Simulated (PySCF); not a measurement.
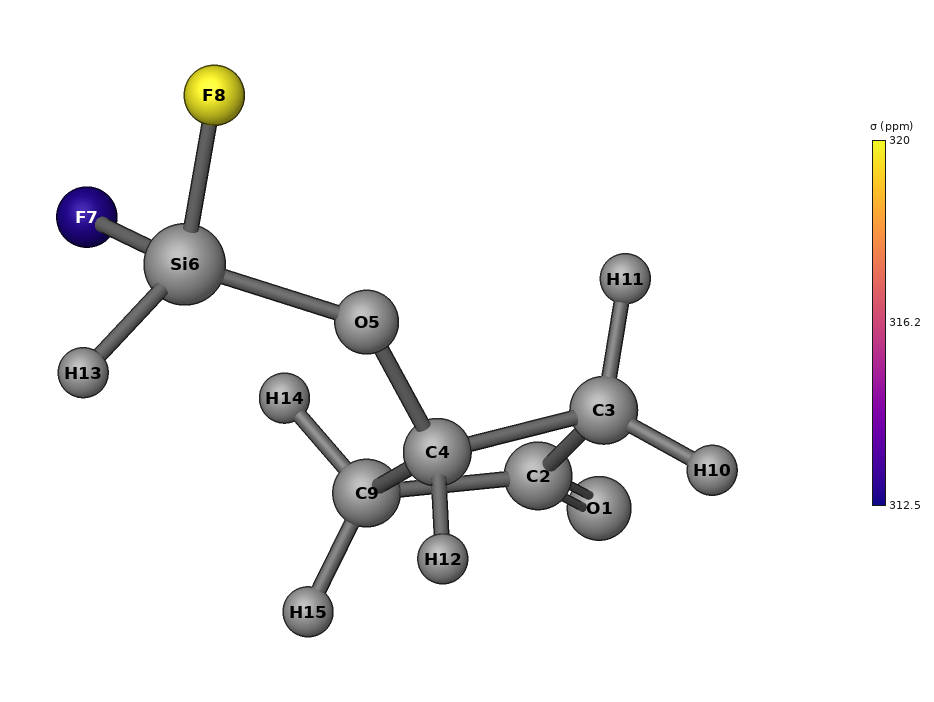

Atoms are coloured by their isotropic NMR shieldings (F only, the others grey). Computed geometry: GFN2-xTB optimisation. No frequency run is at hand to confirm it as a minimum. Properties computed with GIAO PBE0/pcSseg-1 NMR shielding, non-relativistic, gas phase (PySCF 2.14.0).

Give the isotropic NMR shieldings of the F atoms atom by atom.

```csv
atom,σ (ppm)
F7,312.8
F8,319.8
```

The geometry is semi-empirical. Around Si such bond lengths and angles can be off by a tenth of an ångström or more and by several degrees, and values that hang on the shape move with them.

Time and hardware: the PBE0/pcSseg-1 NMR shielding run behind this (15 atoms in its input) needed 57 s of wall time on one thread of Arm Neoverse N1, with a peak memory of 0.83 GiB. The host was shared with other jobs.
